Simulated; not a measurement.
# Simulated STM of Ag(110)-(1x3)-Tl surface alloy, part 2 of 3

Aim: Tersoff-Hamann images and vacuum spectra of Ag(110)-(1x3)-Tl surface alloy.

Plane-wave DFT, PBE, built-in PAW (the session's first sound run).

So far, work function, upper face (eV): step 2 (relaxation) 3.93.

## 3. Images and spectra

This step: plane-wave DFT, PBE, built-in PAW; Tersoff-Hamann images.

In the Tersoff-Hamann model the current follows the density of the states between the Fermi level and the bias, at the tip's place. That density is a faint tail, so the mesh is dense, empty bands are added and converged tightly, and narrow windows give the spectrum.

input.yaml

```yaml
crystal:
  lattice:
    - [12.27, 0.0, 0.0]
    - [0.0, 2.8920667351, 0.0]
    - [0.0, 0.0, 23.0841334701]
  atoms:
    - { symbol: Ag, position: [1.7e-09, 0.0, 0.3682182834] }
    - { symbol: Ag, position: [0.3333333317, 0.0, 0.3682182834] }
    - { symbol: Ag, position: [0.6666666667, 0.0, 0.3682182834] }
    - { symbol: Ag, position: [0.1666666667, 0.5, 0.4308601568] }
    - { symbol: Ag, position: [0.5000000017, 0.5, 0.4308601568] }
    - { symbol: Ag, position: [0.8333333317, 0.5, 0.4308601568] }
    - { symbol: Ag, position: [0.0006977971, 0.0, 0.4952300303] }
    - { symbol: Ag, position: [0.3326355363, 0.0, 0.4952300303] }
    - { symbol: Ag, position: [0.6666666667, 0.0, 0.4981365056] }
    - { symbol: Ag, position: [0.1666666667, 0.5, 0.5621344402] }
    - { symbol: Ag, position: [0.5008318466, 0.5, 0.5612917179] }
    - { symbol: Ag, position: [0.8325014867, 0.5, 0.5612917179] }
    - { symbol: Ag, position: [-0.000975879, 0.0, 0.6213214213] }
    - { symbol: Ag, position: [0.3343092123, 0.0, 0.6213214213] }
    - { symbol: Tl, position: [0.6666666667, 0.0, 0.6489218727] }
kpoints:
  mp_grid: { grid: [6, 20, 1] }
hamiltonian:
  xc: pbe
scf:
  occupations: { method: fermi_dirac, width: 0.05 }
  convergence: { dr2_threshold: 1.0e-09 }
  n_extra_bands: 30
efield:
  axis: 3
  dipole_correction: true
  ramp_position: 0.97
  ramp_width: 0.06
output:
  band_densities:
    - { e_range: [-0.3, 0] }
    - { e_range: [-1.0, 0] }
    - { e_range: [-2.0, 0] }
    - { e_range: [0, 0.3] }
    - { e_range: [0, 1.0] }
    - { e_range: [0, 2.0] }
    - { e_range: [-2.0, -1.8] }
    - { e_range: [-1.8, -1.6] }
    - { e_range: [-1.6, -1.4] }
    - { e_range: [-1.4, -1.2] }
    - { e_range: [-1.2, -1.0] }
    - { e_range: [-1.0, -0.8] }
    - { e_range: [-0.8, -0.6] }
    - { e_range: [-0.6, -0.4] }
    - { e_range: [-0.4, -0.2] }
    - { e_range: [-0.2, 0.0] }
    - { e_range: [0.0, 0.2] }
    - { e_range: [0.2, 0.4] }
    - { e_range: [0.4, 0.6] }
    - { e_range: [0.6, 0.8] }
    - { e_range: [0.8, 1.0] }
    - { e_range: [1.0, 1.2] }
    - { e_range: [1.2, 1.4] }
    - { e_range: [1.4, 1.6] }
    - { e_range: [1.6, 1.8] }
    - { e_range: [1.8, 2.0] }
  band_residual_tolerance: 0.0001
  dos: { projected: true, e_range: [-5, 4] }
  write_potential: true
  write_density: true
  volumetric_format: npy
```

On the command line:

```console
$ dft run input.yaml --threads 4 --pin off --max-ram 12288MiB --backend cpu --events-out ev --progress --plain --runs-dir out
```

Numbers of over 12 decimals in the logs are rounded to 6 here.

What it wrote:

```text
[...]
Crystal: 15 atoms, lattice volume = 819.156 Å³
Basis set: ecut = 420 eV, 16001 PW (Γ)
Bands: 170, of which v1, the nominal top of the filled ones, is band 140 counted from 1 (139 counted from 0)
Symmetry: 4 space group operations
[...]
k-points: 44 of 120
[...]
SCF iter   1: F=—  HF=-117708.167569 eV  |F-HF|=—  |Δ(HF+E_count)|=         —  Δρ=9.63e-4  dr2=3.70e-2  ethr=1.77e-3  p=0.026 e·Å  D=5.76e-3 V/Å  ΔV_dip=-0.13 eV  dr2_dipole=1.86e-3  V_vac-E_F(+/−)=3.94/4.07 eV  ⟨swp⟩=6.8  Hψ=29963  notcnv=0  defer=534
[...]
SCF iter  10: F=-117708.180707 eV  HF=-117708.180707 eV  |F-HF|=0.00e0  |Δ(HF+E_count)|=   1.76e-9  Δρ=2.00e-7  dr2=7.09e-10  ethr=1.00e-12  p=0.041 e·Å  D=9.06e-3 V/Å  ΔV_dip=-0.21 eV  dr2_dipole=1.59e-10  V_vac-E_F(+/−)=3.98/4.19 eV  ⟨swp⟩=21.2  Hψ=36143  notcnv=0
SCF 1 converged in 10 iterations: F = -117708.180707 eV  dr2 = 7.09e-10
[...]
SCF converged after 10 iterations
Free energy (F): -117708.180707 eV
[...]
Internal energy: -117708.135746 eV  (E = F + TS)
E sigma→0 (E₀):  -117708.158227 eV
Entropy (-TS):   -0.044962 eV (-2.997 meV/atom)
Fermi energy:    2.679428 eV
Dipole field:    D = 0.009063 V/Å  (p = 0.041030 e·Å, saw-weighted, corrected)
Work function:   Φ+ = 3.9842 eV   Φ− = 4.1935 eV
[...]
--- Band table (eV; the first three rows and the last of 44) ---
  k-point 0: bands = [... 136 lower, -0.1169, 0.1429, 1.1819, 1.2882, 1.5934, 1.6436, 2.3598, 2.8899, ... 26 higher]
  k-point 1: bands = [... 136 lower, -0.1577, 0.2399, 1.2483, 1.3900, 1.6797, 1.7266, 2.4399, 2.9676, ... 26 higher]
  k-point 2: bands = [... 136 lower, 0.0035, 0.4692, 1.4268, 1.6548, 1.9154, 1.9580, 2.6628, 3.1822, ... 26 higher]
  k-point 43: bands = [... 136 lower, 2.8726, 3.3447, 3.4027, 3.7478, 3.9416, 4.1250, 4.4932, 5.0564, ... 26 higher]
--- Band densities, each state counted as filled ---
  window                                       electrons  max residual (eV)  cut levels
  e_range: [-0.3, 0]                            1.316667             2.7e-6           0
  e_range: [-1, 0]                              4.350000             2.7e-6           0
  e_range: [-2, 0]                              8.066667             2.7e-6           0
  e_range: [0, 0.3]                             1.416667             2.1e-5           0
  e_range: [0, 1]                               4.783333             4.7e-5           0
  e_range: [0, 2]                              10.350000             4.7e-5           0
  e_range: [-2, -1.8]                           0.583333             8.0e-7           0
  e_range: [-1.8, -1.6]                         0.500000             7.9e-7           0
  e_range: [-1.6, -1.4]                         0.933333             8.0e-7           0
  e_range: [-1.4, -1.2]                         0.633333             7.7e-7           0
  e_range: [-1.2, -1]                           1.066667             2.2e-6           0
  e_range: [-1, -0.8]                           0.500000             2.0e-6           0
  e_range: [-0.8, -0.6]                         1.183333             2.2e-6           0
  e_range: [-0.6, -0.4]                         0.900000             2.2e-6           0
  e_range: [-0.4, -0.2]                         0.616667             2.1e-6           0
  e_range: [-0.2, 0]                            1.150000             2.7e-6           0
  e_range: [0, 0.2]                             1.033333             2.1e-5           0
  e_range: [0.2, 0.4]                           0.733333             2.0e-5           0
  e_range: [0.4, 0.6]                           0.833333             1.7e-5           0
  e_range: [0.6, 0.8]                           1.133333             4.7e-5           0
  e_range: [0.8, 1]                             1.050000             4.5e-5           0
  e_range: [1, 1.2]                             1.200000             4.3e-5           0
  e_range: [1.2, 1.4]                           1.283333             3.1e-5           0
  e_range: [1.4, 1.6]                           0.966667             1.5e-5           0
  e_range: [1.6, 1.8]                           0.966667             3.3e-5           0
  e_range: [1.8, 2]                             1.150000             3.5e-5           0
```

Elapsed: 4.5 min, on 4 threads of Arm Neoverse V2, shared host; peak memory 7.1 GiB.

In the SCF lines HF is the Harris–Foulkes energy and dr2 the Hartree energy of the density residual, in eV; the loop may stop once dr2 is under the threshold and the program's other checks hold. Hψ counts applications of the Hamiltonian.

Numbers from this step:

```
energy at zero smearing        : -117708.1582 eV
work function, upper face      : 3.984 eV
work function, lower face      : 4.193 eV
dipole along the normal        : 0.04103 e·Å
decay constant at -0.3 V       : 1.046 Å⁻¹
decay constant at -1 V         : 1.108 Å⁻¹
decay constant at -2 V         : 1.135 Å⁻¹
decay constant at +0.3 V       : 1.062 Å⁻¹
decay constant at +1 V         : 0.9780 Å⁻¹
decay constant at +2 V         : 0.9100 Å⁻¹
step between the vacuum levels : -0.2092 eV
```

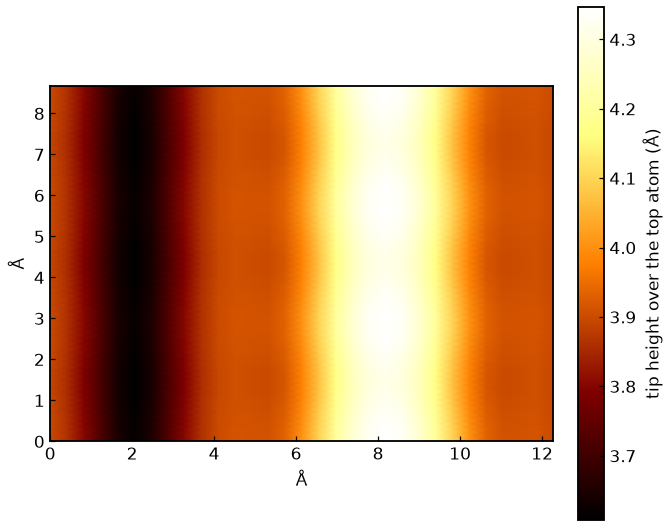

Tip height over the top atom over a1 and a2. Constant current at the density 1.303e-04 e/Å^3, sample bias +2 V. The cell is repeated, with its origin at the lower left corner.

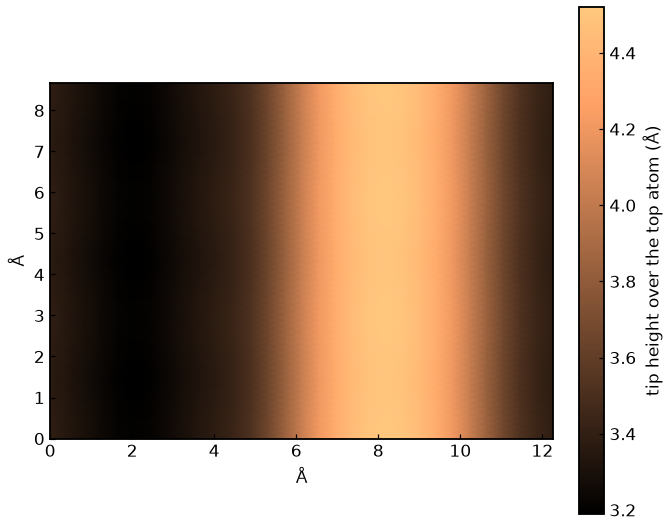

Tip height over the top atom over a1 and a2. Constant current at the density 7.889e-06 e/Å^3, sample bias -0.3 V. The cell is repeated, with its origin at the lower left corner.

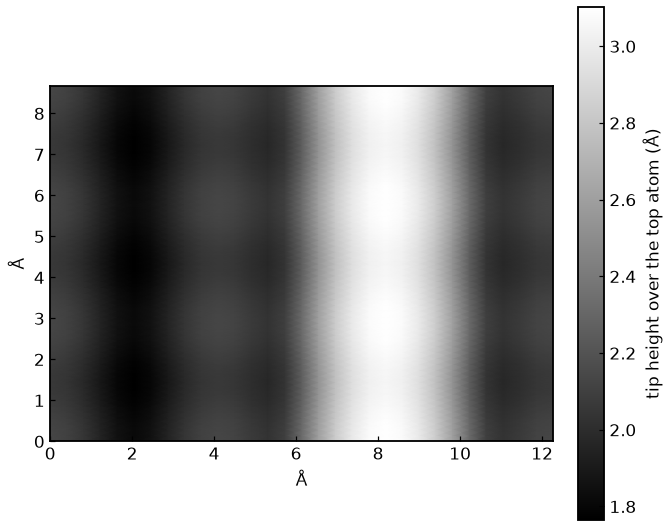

Tip height over the top atom over a1 and a2. Constant current at the density 4.502e-04 e/Å^3, sample bias -1 V. The cell is repeated, with its origin at the lower left corner.

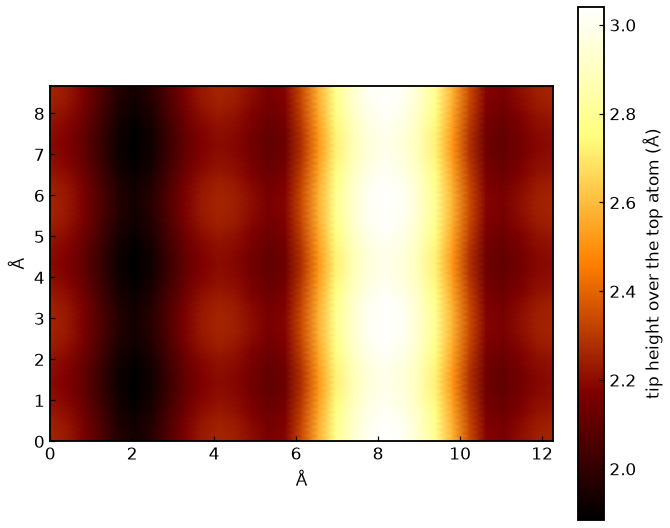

Tip height over the top atom over a1 and a2. Constant current at the density 6.197e-04 e/Å^3, sample bias -2 V. The cell is repeated, with its origin at the lower left corner.

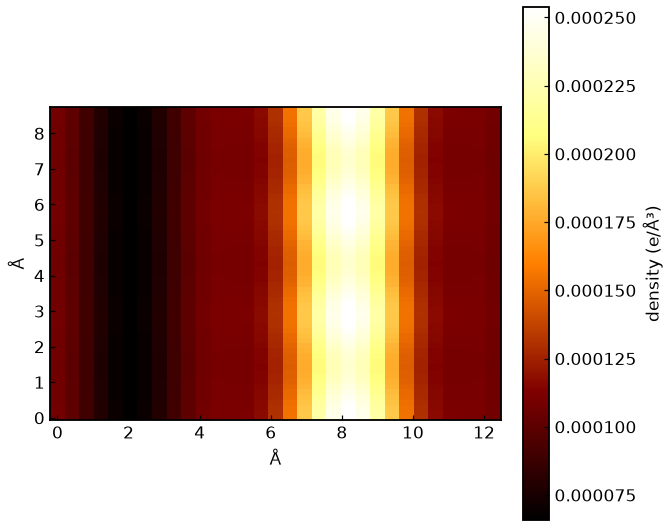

Density over a1 and a2. Constant height 4 Å over the top atom, sample bias +2 V. The cell is repeated, with its origin at the lower left corner.

Table of local density of states 4 A over the top atom by energy, zero at the Fermi level; values in e/(Å³ eV):

```csv
energy (eV),mean over the cell,over Tl (atom 15),over Ag (atom 13)
-1.90,2.8e-6,8.1e-6,1.0e-6
-1.70,1.6e-6,5.8e-6,5.7e-7
-1.50,6.5e-6,9.5e-6,6.4e-6
-1.30,4.6e-6,5.0e-6,5.6e-6
-1.10,6.9e-6,9.7e-6,6.0e-6
-0.90,5.7e-6,1.4e-5,3.7e-6
-0.70,1.9e-5,6.6e-5,5.9e-6
-0.50,1.3e-5,4.6e-5,3.4e-6
-0.30,1.3e-5,3.8e-5,5.3e-6
-0.10,3.5e-5,1.1e-4,9.4e-6
0.10,2.9e-5,8.9e-5,9.3e-6
0.30,1.1e-5,3.5e-5,3.2e-6
0.50,2.8e-5,7.5e-5,1.1e-5
0.70,5.5e-5,7.8e-5,5.4e-5
0.90,6.3e-5,7.6e-5,7.1e-5
1.10,7.5e-5,1.2e-4,7.1e-5
1.30,8.1e-5,9.0e-5,9.5e-5
1.50,7.8e-5,1.7e-4,6.8e-5
1.70,8.6e-5,1.6e-4,8.6e-5
1.90,1.5e-4,3.9e-4,7.0e-5
```

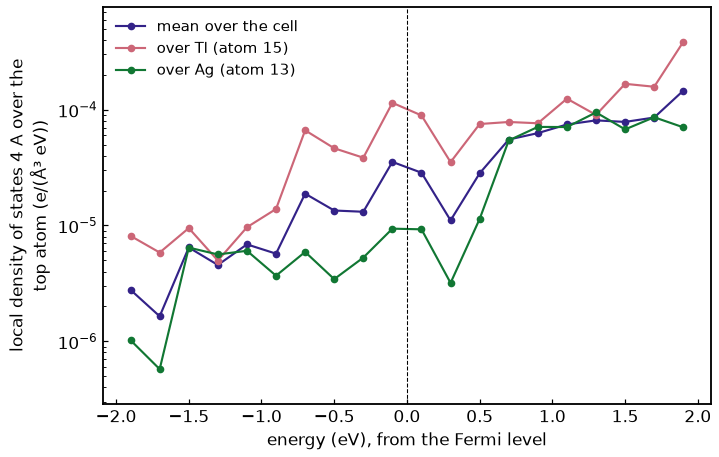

Local density of states 4 A over the top atom against energy.

States from -1 to 0 eV. Table of planar mean of the window's density by height over the top atom:

```csv
height over the top atom (Å),planar mean of the window's density (e/Å³)
1.50,0.00330
1.75,0.00207
2.00,0.00126
2.25,7.6e-4
2.50,4.5e-4
2.75,2.7e-4
3.00,1.6e-4
3.25,9.0e-5
3.50,5.2e-5
3.75,3.0e-5
4.00,1.7e-5
4.25,9.9e-6
4.50,5.7e-6
4.75,3.2e-6
5.00,1.8e-6
5.25,1.1e-6
5.50,6.0e-7
5.75,3.4e-7
6.00,2.0e-7
6.25,1.1e-7
6.50,6.3e-8
6.75,3.5e-8
```

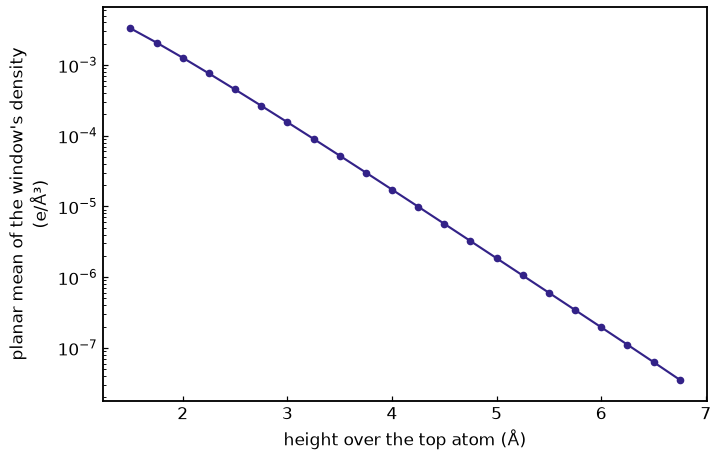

Planar mean of the window's density against height over the top atom.

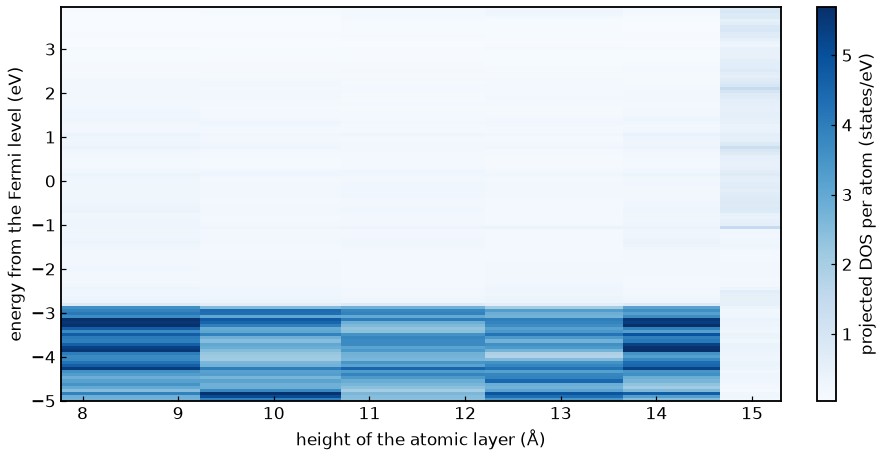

Projected DOS per atom over height of the atomic layer and energy from the Fermi level. Layers: Ag3 Ag3 Ag3 Ag3 Ag2 Tl from below.

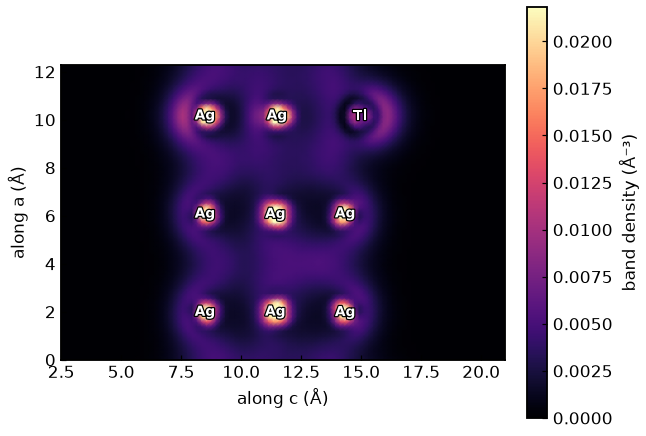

Band density in the ca plane at fractional y = 0.000, with atoms of Ag and Tl within 0.2 Å of it. The map starts off the cell's origin, so that atoms lie inside it. The far vacuum is left out of the map.

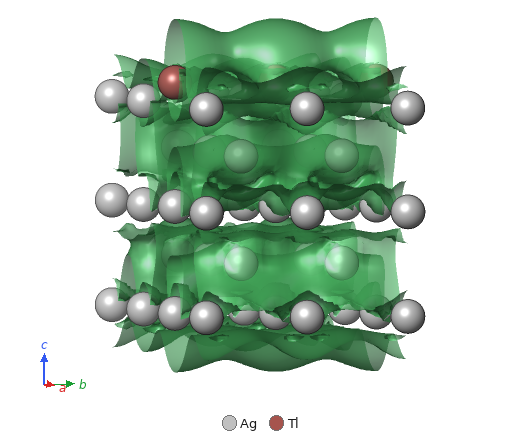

Surface of band density = 0.0034 Å⁻³, which holds about 70 % of the integral of its size. 1×2×1 cells are drawn.

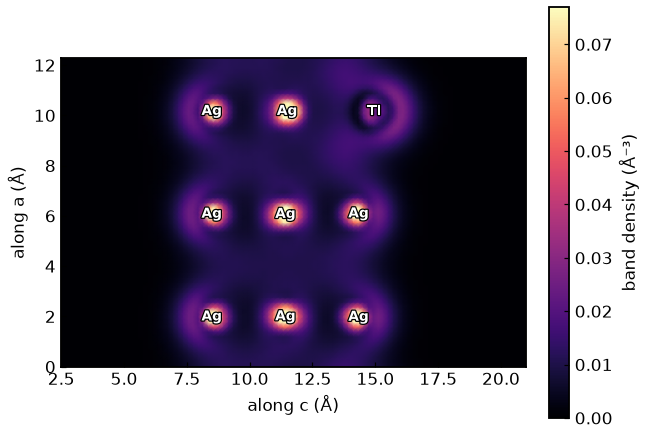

Band density in the ca plane at fractional y = 0.000, with atoms of Ag and Tl within 0.2 Å of it. The map starts off the cell's origin, so that atoms lie inside it. The far vacuum is left out of the map.

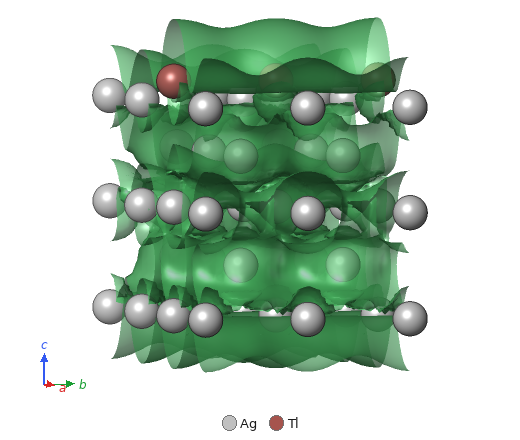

Surface of band density = 0.011 Å⁻³, which holds about 70 % of the integral of its size. 1×2×1 cells are drawn.

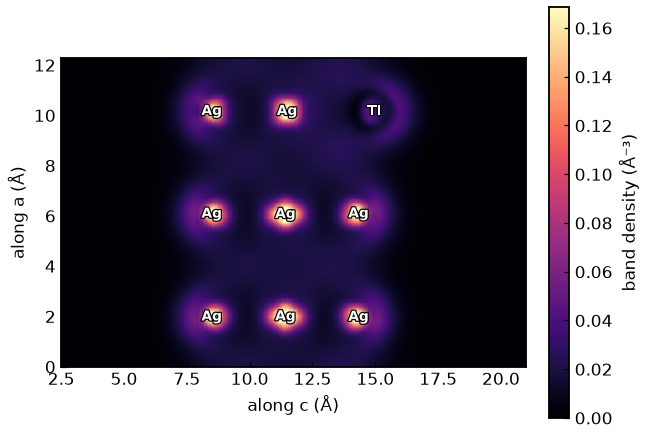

Band density in the ca plane at fractional y = 0.000, with atoms of Ag and Tl within 0.2 Å of it. The map starts off the cell's origin, so that atoms lie inside it. The far vacuum is left out of the map.

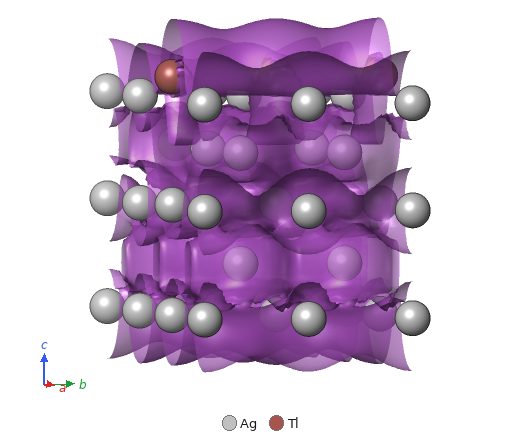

Surface of band density = 0.02 Å⁻³, which holds about 70 % of the integral of its size. 1×2×1 cells are drawn.

By hand: a state at energy E under a flat barrier decays with κ = 0.512 √(barrier in eV) Å⁻¹. For the window at +0.3 V the mean barrier is 3.98 − (+0.15) = 3.83 eV, so κ = 1.00 Å⁻¹ for states at the zone centre; the fit gives 1.06 Å⁻¹. It is larger, as for states with momentum along the surface, which decay faster.

Over the biases and setpoints the corrugation runs from 0.54 to 1.5 Å.

[end of part 2 of 3]

[Logs are printed without paths, hosts, clocks, repeated set-up lines and the standing remarks that a program may print on its own settings, such as how far it seeks lower states.]

[Hosts, paths, dates, database ids (printed as entryN), source tags and the programs' standing remarks are cut or masked in the printed files.]
